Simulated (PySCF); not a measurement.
C$_{6}$H$_{5}$BBrF

```xyz
14

C    -3.2629    0.0097   -0.5538
C    -1.8859   -0.4105   -0.4733
C    -0.7487   -0.7817   -0.3784
C     0.6201   -1.2258   -0.3369
Br    1.2598   -1.6224   -2.2316
C     1.5029   -0.2584    0.2539
C     2.2654    0.5584    0.7152
B     3.2248    1.5641    1.3059
F     2.8875    2.2149    2.3983
H    -3.9031   -0.7072   -0.0405
H    -3.3828    0.9902   -0.0951
H    -3.5641    0.0676   -1.5992
H     0.7122   -2.1944    0.1649
H     4.2743    1.7950    0.8336
```

Geometry: GFN2-xTB.

Theory: wB97X-D/def2-SVPD, SCF density, gas phase in PySCF.

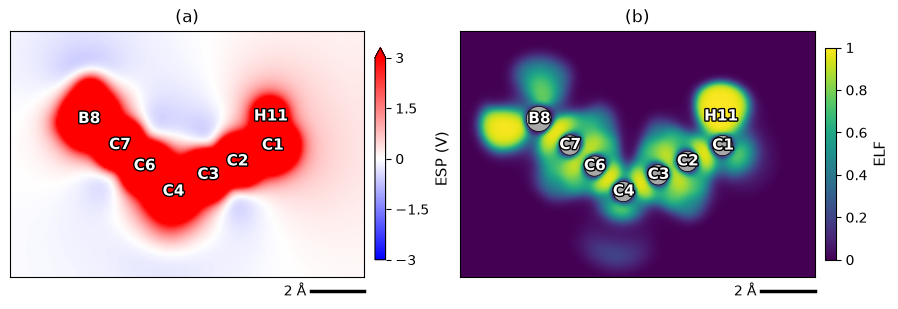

Figure 1. (a) electrostatic potential; (b) ELF on the plane of atoms C3, C4 and C6. Grey discs cover the atomic cores in the ELF map.

Describe what can be read from this map.

Answer. The section cuts through C, B and H sites.
C–C (1.20 Å): the ELF peaks at about 0.80 between the atoms; a multiple bond.
C–B (1.51 Å): the ELF peaks at about 1 between the atoms: localised, covalent bonding.
C–H (1.09 Å): the ELF climbs to about 1 towards the hydrogen, as it does in any bond to H; a covalent bond by its length.
In this plane, outside the dense part of the molecule, the potential is most negative (−0.6 V) near F9, which lies off the plane.

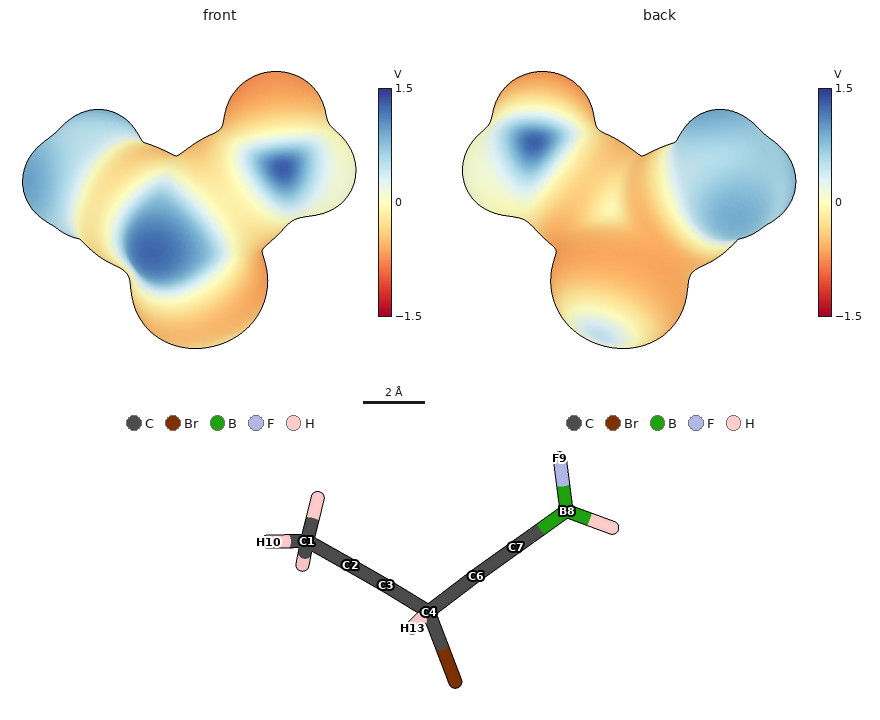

Figure 2. The molecular electrostatic potential painted on the density surface at 0.001 e/bohr³, seen from the front and from behind; the colour scale runs from red (negative) to blue (positive). The bare structure is drawn below in the same view.

Describe the electrostatic potential map.

Answer. The most negative region (about −0.7 V, or −16 kcal/mol for a unit charge) lies over F9, the most positive (about +1.2 V, or +28 kcal/mol for a unit charge) over B8 and H13. Br5 shows a σ-hole: about +0.4 V, or +9 kcal/mol for a unit charge at the tip opposite its bond, against about −0.6 V, or −14 kcal/mol for a unit charge on its flanks.

How polar is the molecule by this calculation?

Answer. Its dipole moment is 2.40 D.

Time and hardware: the TDDFT wB97X-D/def2-SVPD run behind this (14 atoms in its input) took 93 s of wall time on one thread of Intel Xeon Platinum 8259CL, with a peak memory of 1.1 GiB. The host was shared with other jobs.
